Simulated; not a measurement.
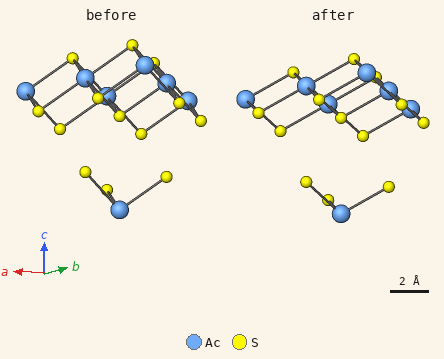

The structure of crystalline AcS$_{2}$ (built on the CdCl2 type) (coarse preliminary run) before (left) and after (right) a relaxation, at one scale.

The picture is a ball-and-stick view of the atoms within 5.8 Å of the atom that moves most (axes of the conventional cell (3 times the calculation's cell)), seen from a free direction. Lengths and directions refer to the drawn axes.

All numbers below come from an electronic-structure code, DFT PBE, scalar-relativistic, plane waves, PAW. (plane-wave cutoff 600 eV; k-point mesh 6 × 6 × 6; occupations gaussian; smearing width 0.05 eV; no spin polarisation; cell relaxed at fixed volume; force threshold 0.04 eV/Å; at most 40 steps)

> What changed between the two?

The energy falls by 114 meV per atom in 3 accepted moves (4 points after the start). Largest force component: 1.1 eV/Å at the start, 0.0089 eV/Å at the end. Pressure: −3.96 GPa at the start and −0.39 GPa at the end. At 1 point the geometry stayed and the basis and grid were re-selected for the new cell (energy shift of less than 0.05 meV per atom at most each time). The largest moves relative to the cell, 0.28 Å, are those of S atoms. Ac stays in place. The drawn cell changes at constant volume: a = b 4.542 → 4.617 Å (+1.7 %), c 20.597 → 19.930 Å (−3.2 %). Near-neighbour distances that change, for instance: Ac–S 3.112 → 2.982 Å. Bond angles that change, for instance: S–Ac–S 93.7° → 101.4°, S–Ac–S 86.3° → 78.6°, Ac–S–Ac 93.7° → 101.4°. The space group stays R-3m (No. 166).

Run time: the PBE fixed-volume relaxation behind this (3 atoms in its input) took 46 s (wall time) on 2 threads (processor not recorded). The program was a development build.
